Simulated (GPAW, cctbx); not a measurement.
# Structure factors of Sc₂C by PBE, LDA, RPBE and r²SCAN

Sc₂C (space group P3̄m1, No. 164); a = 3.327 Å and c = 5.663 Å. The same cell was run with PBE, LDA, RPBE and r²SCAN in GPAW, and the bars show how far three structure factors of the conventional cell lie from those by PBE. The cell and the atoms were relaxed with PBE first. Core electrons are frozen as in free atoms, for r²SCAN as in those by PBE.

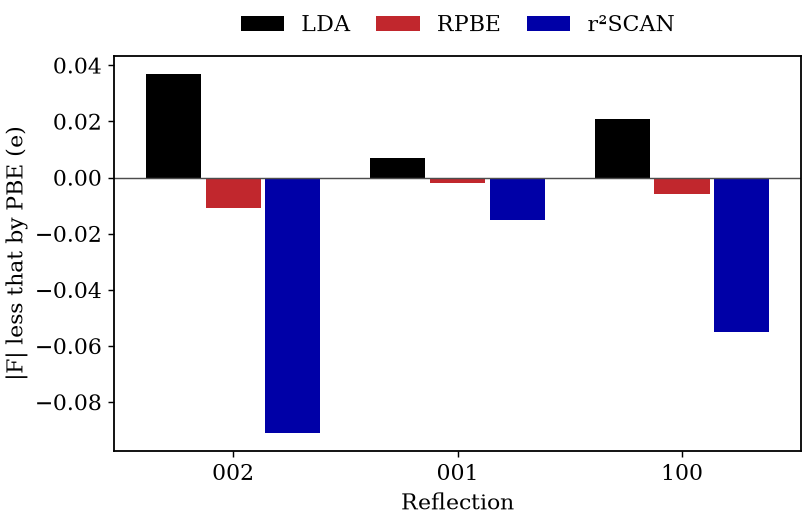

```
functional  F(002) (e)  F(001) (e)  F(100) (e)
       PBE      24.321      13.741      11.517
       LDA      24.358      13.748      11.538
      RPBE      24.310      13.739      11.511
    r²SCAN      24.230      13.726      11.462
```

The largest difference is −0.091 e, by r²SCAN on 002. For comparison, bonding itself changes |F| of 002 by −0.513 e with PBE, so the choice of functional is a small correction to it. The run says nothing on whether this crystal structure is the stable one.

Unless a measurement is named, the values are calculated.

Wall times of the underlying runs (Sc2C), on shared hosts:

| program | run | level | atoms | k-mesh | cutoff | hardware | runs | wall time |
| --- | --- | --- | --- | --- | --- | --- | --- | --- |
| GPAW | SCF and density | PBE | 3 | 8×8×4 | 550 eV | 4 MPI ranks of Arm Neoverse V1 | 1 | 11 s |
| cctbx | structure factors | – | – | – | – | 1 thread of Arm Neoverse V1 | 3 | 0.29 to 0.32 s each |
| GPAW | SCF and density | LDA | 3 | 8×8×4 | 550 eV | 4 MPI ranks of Arm Neoverse V1 | 1 | 12 s |
| GPAW | SCF and density | RPBE | 3 | 8×8×4 | 550 eV | 4 MPI ranks of Arm Neoverse V1 | 1 | 11 s |
| GPAW | SCF and density | r2SCAN | 3 | 8×8×4 | 550 eV | 4 MPI ranks of Arm Neoverse V1 | 1 | 26 s |

Each time is that of one step. Some steps read the files of earlier runs, which need not all be listed here.
